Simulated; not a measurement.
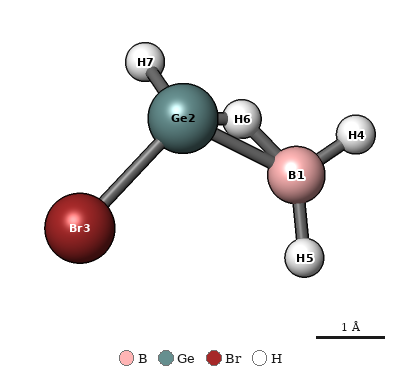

BGeH$_{4}$Br, before the relaxation. The picture is a ball-and-stick view, seen at a tilt.

The run was meant to prepare an end point of a later path (hydrogen shift) calculation, from a guessed geometry; whether the relaxed structure still is that end point isn't judged here.

Level of theory: RKS B3LYP/def2-SVP.

Input file:
```yaml
crystal:
  periodic: [false, false, false]
  atoms:
    - { symbol: B, position_ang: [-0.9969, -0.1486, -0.6758] }
    - { symbol: Ge, position_ang: [0.6094, -0.1119, 0.4611] }
    - { symbol: Br, position_ang: [1.5649, 2.001, 0.3953] }
    - { symbol: H, position_ang: [-1.6187, -1.075, -0.7973] }
    - { symbol: H, position_ang: [-1.3657, 0.8742, -1.2713] }
    - { symbol: H, position_ang: [-0.08947, -0.56798, -0.06786] }
    - { symbol: H, position_ang: [1.6401, -1.1592, -0.0771] }
basis:
  gaussian: { orbitals: def2-SVP }
hamiltonian:
  xc: b3lyp
relax:
  f_tol: 0.02
  max_steps: 50
```

Run as
```bash
dft run input.yaml --threads 2 --pin off --max-ram 3072MiB --backend cpu --events-out ev --progress --plain --runs-dir out
```

What does the optimiser find from here?

Over 13 accepted moves (14 points after the start) the energy falls by 227.0 kcal/mol. The largest force component goes from 27 to 0.0071 eV/Å. The line search rejected the trial step at point 10 of the run, counted from 0. The atom that moves furthest after the best rigid fit is H6 (1.38 Å). By element the largest moves are H 1.38 Å, Br 0.37 Å, Ge 0.11 Å, B 0.09 Å. Near-neighbour distances that change, for instance: Ge2–H6 0.988 → 1.970 Å, B1–H6 1.170 → 1.293 Å, B1–H4 1.122 → 1.206 Å, B1–H5 1.240 → 1.201 Å. Among the angles between lasting bonds that change: Ge2–B1–H6 22.1° → 69.6°, H5–B1–H6 140.9° → 112.8°, B1–Ge2–H7 109.0° → 123.8°.

Step by step:

```json
{"step": "0", "E − E(0), kcal/mol": "0.00", "largest force component, eV/Å": "26.6236", "note": ""}
{"step": "1", "E − E(0), kcal/mol": "-138.49", "largest force component, eV/Å": "8.7458", "note": ""}
{"step": "2", "E − E(0), kcal/mol": "-188.26", "largest force component, eV/Å": "3.6101", "note": ""}
{"step": "3", "E − E(0), kcal/mol": "-206.11", "largest force component, eV/Å": "1.3982", "note": ""}
{"step": "4", "E − E(0), kcal/mol": "-212.39", "largest force component, eV/Å": "0.5930", "note": ""}
{"step": "5", "E − E(0), kcal/mol": "-217.59", "largest force component, eV/Å": "0.8058", "note": ""}
{"step": "6", "E − E(0), kcal/mol": "-222.78", "largest force component, eV/Å": "0.4963", "note": ""}
{"step": "7", "E − E(0), kcal/mol": "-225.37", "largest force component, eV/Å": "0.7582", "note": ""}
{"step": "8", "E − E(0), kcal/mol": "-225.40", "largest force component, eV/Å": "0.9070", "note": ""}
{"step": "9", "E − E(0), kcal/mol": "-226.68", "largest force component, eV/Å": "0.1841", "note": ""}
{"step": "10", "E − E(0), kcal/mol": "-226.17", "largest force component, eV/Å": "0.4570", "note": "rejected"}
{"step": "11", "E − E(0), kcal/mol": "-226.99", "largest force component, eV/Å": "0.0581", "note": ""}
{"step": "12", "E − E(0), kcal/mol": "-227.02", "largest force component, eV/Å": "0.0493", "note": ""}
{"step": "13", "E − E(0), kcal/mol": "-227.03", "largest force component, eV/Å": "0.0313", "note": ""}
{"step": "14", "E − E(0), kcal/mol": "-227.04", "largest force component, eV/Å": "0.0071", "note": ""}
```

Final geometry:

```xyz
7

B    -1.0748   -0.1858   -0.6984
Ge    0.5711   -0.0110    0.4335
Br    1.8985    1.9044    0.5137
H    -1.5809   -1.2680   -0.5323
H    -1.6856    0.8218   -0.9306
H    -0.0125   -0.3053   -1.4253
H     1.6278   -1.1435    0.6064
```

The end point in the same view:

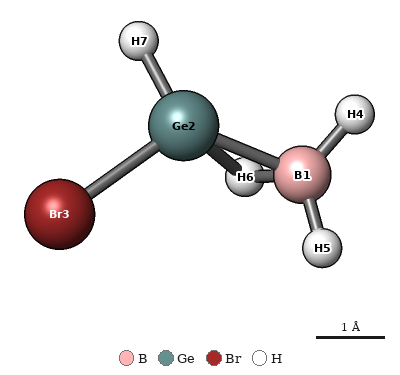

Timing: the B3LYP/def2-SVP relaxation behind this (7 atoms in its input) took 33 s (wall time) on 2 threads of Arm Neoverse V2, with a peak memory of 0.23 GiB. The host was shared, and the program was a development build.
